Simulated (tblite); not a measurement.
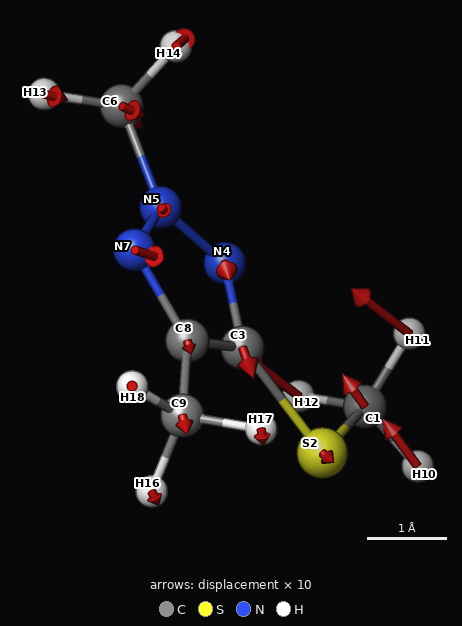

A relaxation of C₅H₉N₃S. The starting structure is drawn; red arrows show the displacements, 10 times their true length. The two geometries are superimposed by the best rigid fit.

Style: ball-and-stick. Shown from a free direction.

Computed with GFN2-xTB geometry optimisation, gas phase (tblite 0.8.0). 

What happened in the run?

Answer. The largest moves after the best rigid fit, 0.12 Å, are those of H atoms. Largest moves by element: H 0.12 Å, N 0.07 Å, C 0.05 Å, S 0.02 Å. Some distances before and after: N–N 1.353 → 1.314 Å, C–H 1.106 → 1.085 Å, C–S 1.757 → 1.739 Å, C–N 1.337 → 1.325 Å. Among the angles between lasting bonds that change: N–N–C 101.7° → 105.7°, H–C–H 107.4° → 110.9°, N–N–N 117.6° → 114.6°. The energy falls by 0.173 eV in 50 geometry steps.

The GFN2-xTB geometry optimisation behind this (18 atoms in its input) took 0.31 s on one thread of Arm Neoverse V2, with a peak memory of 0.18 GiB. The host was shared, so the time is rough.
